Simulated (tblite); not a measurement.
**Geometry relaxation of CH$_{4}$AlFO$_{2}$ (part 1 of 2)**

CH$_{4}$AlFO$_{2}$, SMILES [OH][AlH][O]CF, computed with GFN1-xTB, R-SCC (tblite 0.8.0).

The geometry comes from this level: GFN2-xTB.

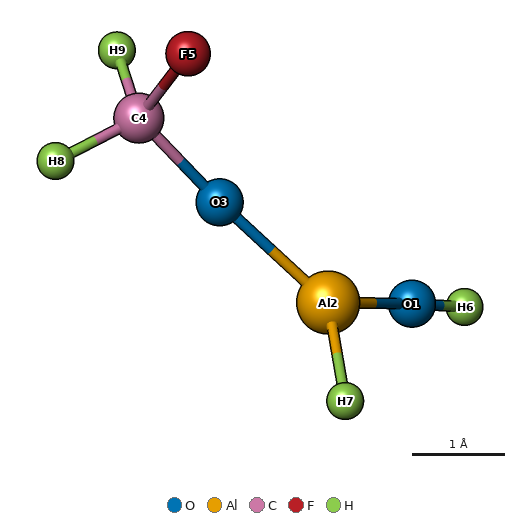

Figure 1. The starting structure (ball-and-stick view, seen at a tilt; atoms are numbered from 1 in the order of the input). Sticks mark near contacts. Bond lengths as drawn: Al–H 1.49 Å, Al–O 1.64 to 1.66 Å, C–F 1.37 Å, C–H 1.10 Å, C–O 1.36 Å and H–O 0.95 Å.

### The input (job.py)
```python
# GFN1-xTB geometry optimisation
import json
import numpy as np
from tblite.interface import Calculator
from tblite.interface import symbols_to_numbers
from scipy.optimize import minimize

symbols = list(map(str, np.loadtxt("molecule.xyz", skiprows=2, usecols=0, dtype=str, ndmin=1)))
numbers = np.array(symbols_to_numbers(symbols))
positions = np.loadtxt("molecule.xyz", skiprows=2, usecols=(1, 2, 3), ndmin=2) / 0.5291772

calc = Calculator("GFN1-xTB", numbers, positions, charge=0, uhf=0)
calc.set("verbosity", 0)
calc.set("accuracy", 0.01)
last, frames, energies, grads = [None], [], [], []

def fun(x):
    calc.update(x.reshape(-1, 3))
    last[0] = calc.singlepoint(last[0])
    return float(last[0].get('energy')), last[0].get('gradient').ravel()

def show(x):
    e, g = fun(x)
    frames.append(x.reshape(-1, 3).tolist())
    energies.append(e)
    grads.append(g.reshape(-1, 3).tolist())
    print(f"{len(energies) - 1:4d} {e:16.9f} {np.abs(g).max():12.3e} {np.linalg.norm(g):12.3e}")

print("step      energy/Eh       max grad     grad norm")
show(positions.ravel())
opt = minimize(fun, positions.ravel(), jac=True, method="BFGS", callback=show, options={"gtol": 3e-05, "maxiter": 500})
print("converged:", opt.success, "-", opt.message)
fun(opt.x)
wfn = last[0]
final = opt.x.reshape(-1, 3)
print("final geometry (angstrom)")
for s, p in zip(symbols, final * 0.529177210903):
    print(f"{s:<2} {p[0]:12.6f} {p[1]:12.6f} {p[2]:12.6f}")
print(f"E(total): {wfn.get('energy') * 27.211386:.8f} eV")
eps = np.atleast_2d(wfn.get("orbital-energies")) * 27.211386
occ = np.atleast_2d(wfn.get("orbital-occupations"))
filled = occ.sum(axis=0) if eps.shape[0] == 1 else occ[0]
homo = np.nonzero(filled > 0.5)[0].max()
print("  MO   occupation   energy/eV")
for i in range(max(0, homo - 4), min(eps.shape[1], homo + 5)):
    print(f"{i + 1:4d} {filled[i]:10.4f} {eps[0, i]:12.4f}")
mu = wfn.get("dipole") * 2.541746
print(f"Dipole moment: {np.linalg.norm(mu):.4f} D, components " + " ".join(f"{c:.4f}" for c in mu))
q = wfn.get("charges")
print("Charges:", " ".join(f"{s}{i + 1}={c:+.4f}" for i, (s, c) in enumerate(zip(symbols, q))))
out = {k: np.asarray(wfn.get(k)).tolist() for k in ("energy", "gradient", "charges", "dipole", "orbital-energies", "orbital-occupations")}
out.update(symbols=symbols, positions=(positions * 0.529177210903).tolist(), final=final.tolist(), frames=frames, step_energies=energies, grads=grads, success=bool(opt.success))
json.dump(out, open("results.json", "w"))
```

### File molecule.xyz
```
9

O      0.087160     1.724290     1.888400
Al     0.730010     0.536660     0.962520
O      0.021520    -0.168330    -0.366970
C     -0.533890    -0.887940    -1.372910
F     -0.816840    -2.161010    -0.939840
H     -0.250540     2.389550     2.470990
H      2.096940     0.030150     1.282000
H      0.158890    -1.002950    -2.220730
H     -1.493250    -0.460410    -1.703440
```

Run as:
```bash
python job.py
```

### The program's output
```
step      energy/Eh       max grad     grad norm
   0    -20.222521495    2.546e-02    3.426e-02
   1    -20.223462691    1.652e-02    2.290e-02
   2    -20.224326933    8.151e-03    1.219e-02
   3    -20.224461060    7.471e-03    1.089e-02
   4    -20.224702894    5.965e-03    8.841e-03
   5    -20.225063744    2.668e-03    6.526e-03
   6    -20.225222999    2.326e-03    6.965e-03
   7    -20.225275785    2.403e-03    6.676e-03
   8    -20.225367360    2.490e-03    6.276e-03
   9    -20.225512691    3.002e-03    7.263e-03
  10    -20.225687256    4.613e-03    1.043e-02
  11    -20.225844400    5.629e-03    1.136e-02
  12    -20.226073021    4.985e-03    9.612e-03
  13    -20.226219277    2.985e-03    6.356e-03
  14    -20.226280627    2.109e-03    5.065e-03
  15    -20.226328338    1.923e-03    5.153e-03
  16    -20.226381318    2.233e-03    5.854e-03
  17    -20.226463831    3.226e-03    7.016e-03
  18    -20.226587923    3.448e-03    8.554e-03
  19    -20.226733486    3.993e-03    9.925e-03
  20    -20.226891595    3.817e-03    1.062e-02
  21    -20.227077434    4.245e-03    1.077e-02
  22    -20.227296312    6.637e-03    1.142e-02
  23    -20.227547210    7.377e-03    1.162e-02
  24    -20.227757411    5.331e-03    1.240e-02
  25    -20.227863511    4.807e-03    8.815e-03
  26    -20.227955902    2.244e-03    5.391e-03
  27    -20.227992802    1.806e-03    3.779e-03
  28    -20.228015560    1.886e-03    3.485e-03
  29    -20.228045309    1.395e-03    3.305e-03
  30    -20.228062457    1.322e-03    2.802e-03
  31    -20.228075116    1.186e-03    2.537e-03
  32    -20.228088020    1.227e-03    2.876e-03
  33    -20.228107820    1.345e-03    3.547e-03
  34    -20.228131750    1.452e-03    3.519e-03
  35    -20.228148008    9.404e-04    2.476e-03
  36    -20.228155817    8.506e-04    1.772e-03
  37    -20.228160758    6.688e-04    1.769e-03
  38    -20.228167980    1.001e-03    2.389e-03
  39    -20.228179290    1.450e-03    2.824e-03
  40    -20.228196084    1.525e-03    3.124e-03
  41    -20.228213854    1.299e-03    3.210e-03
  42    -20.228232370    1.353e-03    3.318e-03
  43    -20.228253935    1.190e-03    3.629e-03
  44    -20.228276096    1.365e-03    3.506e-03
  45    -20.228296611    1.383e-03    3.139e-03
  46    -20.228314813    1.443e-03    3.488e-03
  47    -20.228339378    1.798e-03    4.175e-03
  48    -20.228378278    2.476e-03    5.625e-03
  49    -20.228437214    3.108e-03    6.202e-03
  50    -20.228499740    3.199e-03    5.885e-03
  51    -20.228537962    3.899e-03    8.532e-03
  52    -20.228583572    2.962e-03    6.393e-03
  53    -20.228640207    2.519e-03    5.504e-03
  54    -20.228732975    2.259e-03    5.986e-03
  55    -20.228876650    3.233e-03    7.143e-03
  56    -20.229048821    4.050e-03    9.401e-03
  57    -20.229197640    3.931e-03    9.766e-03
  58    -20.229316882    5.008e-03    1.166e-02
  59    -20.229481879    3.100e-03    7.151e-03
  60    -20.229661351    4.926e-03    9.546e-03
  61    -20.229811048    3.189e-03    6.882e-03
  62    -20.229896609    3.655e-03    6.452e-03
  63    -20.229919225    1.654e-03    3.287e-03
  64    -20.229937090    1.329e-03    2.700e-03
  65    -20.229949156    1.170e-03    2.592e-03
  66    -20.229964114    7.146e-04    1.984e-03
  67    -20.229972407    7.539e-04    1.883e-03
  68    -20.229981121    7.485e-04    2.093e-03
  69    -20.229992401    1.244e-03    2.974e-03
  70    -20.230010147    1.664e-03    3.384e-03
  71    -20.230038272    1.815e-03    4.088e-03
  72    -20.230080548    1.576e-03    4.092e-03
  73    -20.230124820    1.376e-03    3.878e-03
  74    -20.230155740    1.135e-03    3.195e-03
  75    -20.230176899    1.208e-03    2.900e-03
  76    -20.230193606    1.008e-03    2.794e-03
  77    -20.230215403    1.101e-03    2.964e-03
  78    -20.230241984    1.187e-03    3.202e-03
  79    -20.230270341    1.274e-03    3.818e-03
  80    -20.230299268    1.626e-03    4.387e-03
  81    -20.230339929    1.760e-03    5.027e-03
  82    -20.230403616    2.425e-03    6.325e-03
  83    -20.230503133    2.602e-03    7.320e-03
  84    -20.230629881    2.893e-03    8.483e-03
  85    -20.230693477    4.482e-03    8.683e-03
  86    -20.230776345    1.566e-03    3.755e-03
  87    -20.230804271    2.271e-03    4.244e-03
  88    -20.230812432    1.569e-03    2.499e-03
  89    -20.230821522    5.232e-04    1.356e-03
  90    -20.230824536    7.747e-04    1.625e-03
  91    -20.230826943    7.299e-04    1.517e-03
  92    -20.230829882    5.528e-04    1.249e-03
  93    -20.230834475    5.556e-04    1.079e-03
  94    -20.230841494    5.665e-04    1.276e-03
  95    -20.230849462    8.539e-04    1.535e-03
  96    -20.230853967    6.884e-04    1.135e-03
  97    -20.230855873    5.610e-04    9.715e-04
  98    -20.230856816    2.231e-04    4.798e-04
  99    -20.230857347    1.252e-04    2.595e-04
 100    -20.230857549    1.026e-04    2.111e-04
 101    -20.230857641    5.448e-05    1.410e-04
 102    -20.230857694    5.896e-05    1.262e-04
 103    -20.230857734    6.214e-05    1.487e-04
 104    -20.230857778    6.403e-05    1.598e-04
 105    -20.230857847    7.773e-05    1.769e-04
 106    -20.230857968    9.319e-05    1.929e-04
 107    -20.230858176    1.086e-04    2.104e-04
 108    -20.230858506    1.092e-04    2.144e-04
 109    -20.230858811    7.646e-05    1.656e-04
 110    -20.230858901    3.934e-05    8.961e-05
 111    -20.230858934    8.559e-06    1.839e-05
converged: True - Optimization terminated successfully.
final geometry (angstrom)
O      0.350246     1.760562     1.866886
Al     0.528844     0.316227     1.047646
O     -0.374857     0.206995    -0.416389
C     -0.511849    -0.763114    -1.359594
F      0.267288    -1.861949    -0.999080
H      0.010631     2.638330     2.011448
H      1.411731    -0.696738     1.631200
H     -0.139096    -0.453069    -2.349970
H     -1.542937    -1.147234    -1.432126
E(total): -550.50971155 eV
  MO   occupation   energy/eV
  11     2.0000     -13.9005
  12     2.0000     -13.7054
  13     2.0000     -13.5433
  14     2.0000     -12.8516
  15     2.0000     -12.4167
  16     0.0000      -5.9581
  17     0.0000      -3.4748
  18     0.0000      -2.8234
  19     0.0000      -2.6937
Dipole moment: 1.5359 D, components -0.9076 1.1110 -0.5485
Charges: O1=-0.6106 Al2=+0.6087 O3=-0.5078 C4=+0.4271 F5=-0.2938 H6=+0.3568 H7=-0.0359 H8=+0.0278 H9=+0.0278
```

### Trajectory as extended XYZ (Å, eV, eV/Å), 23 of the 112 frames kept, from step=0 to step=111
```
9
Properties=species:S:1:pos:R:3:forces:R:3 step=0 energy=-550.28284
O     0.0872    1.7243    1.8884   -0.3395   0.4219   0.2258
Al    0.7300    0.5367    0.9625    1.3093  -0.6197   0.4175
O     0.0215   -0.1683   -0.3670   -0.1141   0.2137  -0.1131
C    -0.5339   -0.8879   -1.3729   -0.2496   0.0108  -0.3470
F    -0.8168   -2.1610   -0.9398   -0.0070  -0.1273   0.0744
H    -0.2505    2.3895    2.4710   -0.1618   0.1228   0.0320
H     2.0969    0.0301    1.2820   -0.2929   0.1411  -0.0486
H     0.1589   -1.0030   -2.2207   -0.0089  -0.0891  -0.1277
H    -1.4932   -0.4604   -1.7034   -0.1356  -0.0743  -0.1134
9
Properties=species:S:1:pos:R:3:forces:R:3 step=5 energy=-550.35202
O     0.0719    1.7330    1.8846    0.0043  -0.0573  -0.0676
Al    0.7833    0.5092    0.9998   -0.0317  -0.0793   0.0128
O     0.0143   -0.1392   -0.3733   -0.0350   0.0740  -0.0495
C    -0.5432   -0.8832   -1.3819   -0.0273   0.1080  -0.0175
F    -0.8154   -2.1603   -0.9363    0.0398   0.0880   0.0705
H    -0.2698    2.3998    2.4699   -0.0581  -0.0430  -0.0873
H     2.1215    0.0256    1.2918    0.1372  -0.0339   0.0717
H     0.1503   -1.0133   -2.2345   -0.0957   0.0206   0.0556
H    -1.5128   -0.4716   -1.7201    0.0664  -0.0772   0.0114
9
Properties=species:S:1:pos:R:3:forces:R:3 step=10 energy=-550.36899
O     0.0685    1.7157    1.8609    0.0610  -0.0848  -0.0257
Al    0.7990    0.4692    1.0154    0.0486   0.0093  -0.0255
O     0.0034   -0.0944   -0.3874    0.0514   0.1316   0.0435
C    -0.5480   -0.8600   -1.3781    0.0518  -0.1199   0.1308
F    -0.8010   -2.1317   -0.9058    0.0263  -0.0584   0.1323
H    -0.2968    2.3833    2.4336   -0.0083  -0.1089  -0.1195
H     2.1669    0.0145    1.3195   -0.1745   0.0195  -0.0050
H     0.1257   -1.0075   -2.2319    0.1808   0.0400  -0.1341
H    -1.5178   -0.4890   -1.7261   -0.2372   0.1717   0.0033
9
Properties=species:S:1:pos:R:3:forces:R:3 step=15 energy=-550.38643
O     0.0843    1.6761    1.8329    0.0396   0.0258   0.0837
Al    0.8132    0.4304    1.0085    0.0148   0.0454  -0.0566
O    -0.0028   -0.0392   -0.4062   -0.0020   0.0025  -0.0817
C    -0.5501   -0.8434   -1.3657   -0.0226   0.0476  -0.0703
F    -0.7751   -2.1031   -0.8437    0.0432   0.0381  -0.0249
H    -0.3261    2.3413    2.3699   -0.0898   0.0398   0.0089
H     2.1682    0.0069    1.3459    0.0164  -0.0989   0.0056
H     0.1245   -0.9874   -2.2299   -0.0352  -0.0611   0.0534
H    -1.5361   -0.4815   -1.7115    0.0356  -0.0392   0.0819
9
Properties=species:S:1:pos:R:3:forces:R:3 step=20 energy=-550.40176
O     0.1274    1.6525    1.8610    0.0105   0.1122   0.1535
Al    0.8368    0.4306    0.9750    0.0329   0.0305   0.0402
O     0.0014    0.0350   -0.4610    0.1165   0.0724   0.0999
C    -0.5541   -0.8172   -1.3697    0.0993  -0.0493   0.1963
F    -0.7264   -2.0637   -0.7907   -0.0337  -0.0053   0.0534
H    -0.4054    2.3108    2.2998    0.0502  -0.1314  -0.1248
H     2.1674   -0.0607    1.3722   -0.1675  -0.0022  -0.0750
H     0.1170   -1.0031   -2.2243   -0.1658   0.0755  -0.1689
H    -1.5641   -0.4842   -1.6622    0.0575  -0.1023  -0.1746
9
Properties=species:S:1:pos:R:3:forces:R:3 step=25 energy=-550.42821
O     0.1911    1.6325    1.9150    0.1026  -0.0598  -0.0204
Al    0.8578    0.4419    0.9474   -0.0666   0.0723   0.1865
O     0.0283    0.1273   -0.5100   -0.0601  -0.1336  -0.0833
C    -0.5410   -0.7899   -1.3422   -0.1034   0.0307  -0.2472
F    -0.6698   -2.0107   -0.7015    0.1040   0.0442   0.0954
H    -0.4859    2.2424    2.1859   -0.0676   0.0698   0.0032
H     2.1225   -0.1383    1.3857    0.0612  -0.0535  -0.0304
H     0.0651   -0.9939   -2.2438    0.0327   0.0035   0.0560
H    -1.5680   -0.5113   -1.6364   -0.0028   0.0265   0.0402
9
Properties=species:S:1:pos:R:3:forces:R:3 step=30 energy=-550.43362
O     0.2043    1.6319    1.9278   -0.0050   0.0058  -0.0069
Al    0.8548    0.4388    0.9533   -0.0362  -0.0419   0.0155
O     0.0300    0.1411   -0.5250    0.0190   0.0680   0.0295
C    -0.5443   -0.7815   -1.3480    0.0405   0.0013   0.0513
F    -0.6437   -1.9888   -0.6732    0.0086  -0.0331  -0.0256
H    -0.5046    2.2272    2.1547    0.0084   0.0219  -0.0076
H     2.1204   -0.1621    1.3845   -0.0275  -0.0119  -0.0546
H     0.0595   -0.9930   -2.2466    0.0120  -0.0099  -0.0128
H    -1.5766   -0.5135   -1.6274   -0.0198  -0.0001   0.0113
9
Properties=species:S:1:pos:R:3:forces:R:3 step=35 energy=-550.43595
O     0.2089    1.6358    1.9330   -0.0153  -0.0203  -0.0127
Al    0.8359    0.4234    0.9659    0.0124   0.0276   0.0102
O     0.0322    0.1559   -0.5269   -0.0404  -0.0124  -0.0397
C    -0.5383   -0.7752   -1.3424   -0.0249  -0.0083  -0.0311
F    -0.6235   -1.9843   -0.6666    0.0077   0.0008   0.0117
H    -0.5074    2.2302    2.1384    0.0079   0.0293   0.0060
H     2.1090   -0.1786    1.3606    0.0077  -0.0382   0.0040
H     0.0603   -0.9911   -2.2456   -0.0024   0.0484   0.0305
H    -1.5769   -0.5160   -1.6164    0.0473  -0.0268   0.0210
9
Properties=species:S:1:pos:R:3:forces:R:3 step=40 energy=-550.43726
O     0.2054    1.6315    1.9339   -0.0054  -0.0153  -0.0150
Al    0.8329    0.4203    0.9646    0.0089   0.0075  -0.0250
O     0.0253    0.1711   -0.5343    0.0118   0.0146   0.0770
C    -0.5367   -0.7733   -1.3394    0.0257   0.0433   0.0324
F    -0.6066   -1.9787   -0.6543    0.0406   0.0063  -0.0139
H    -0.5082    2.2349    2.1245    0.0263   0.0076   0.0041
H     2.1021   -0.2031    1.3531   -0.0428  -0.0050   0.0034
H     0.0617   -0.9770   -2.2424    0.0134  -0.0379  -0.0296
H    -1.5757   -0.5258   -1.6057   -0.0784  -0.0209  -0.0334
```

The tblite run behind this (9 atoms in its input) needed 3 s (wall time) on one thread of Intel Xeon at 2.5 GHz (Skylake/Cascade Lake). The host was shared with other jobs, which can slow a run.
